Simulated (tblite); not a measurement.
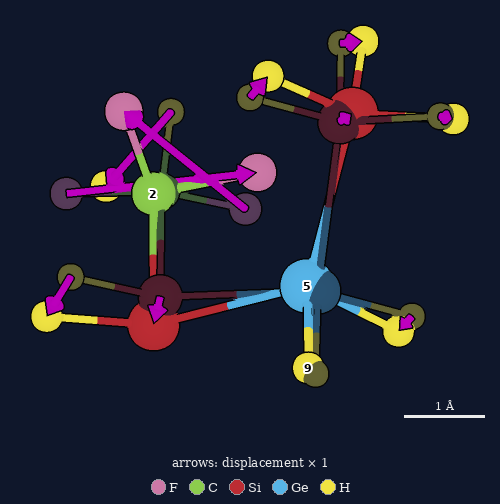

A relaxation of CH$_{7}$F$_{2}$GeSi$_{2}$ (multiplicity 2). The starting structure is drawn faded, the final one solid; purple arrows show the displacements, at their true length. The two geometries are superimposed by the best rigid fit.

Style: ball-and-stick. Shown from a free direction.

Theory: tblite 0.8.0, GFN2-xTB geometry optimisation, gas phase. 

**Atoms of which element are displaced furthest, and by how much?**

Fluorine: up to 2.67 Å, against 1.77 Å for hydrogen.

**What did the optimiser do to the structure, and how much energy did it gain?**

The largest move after the best rigid fit is that of an F atom, 2.67 Å. By element the largest moves are F 2.67 Å, H 1.77 Å, Si 0.38 Å, C 0.18 Å, Ge 0.16 Å. Near-neighbour distances that change, for instance: C–Si 1.866 → 1.952 Å, Ge–Si 2.306 → 2.364 Å, Ge–H 1.553 → 1.522 Å, C–H 1.115 → 1.096 Å. Bond angles that change, for instance: Si–Ge–Si 108.9° → 124.1°, C–Si–Ge 109.5° → 96.8°, Si–C–H 109.0° → 121.5°. Among other motions, groups turn about C–Si by about 135°. Over 181 geometry steps the energy falls by 11.7 kcal/mol. Cost: 1.4 s on 1 thread of Arm Neoverse V1, on a shared host.
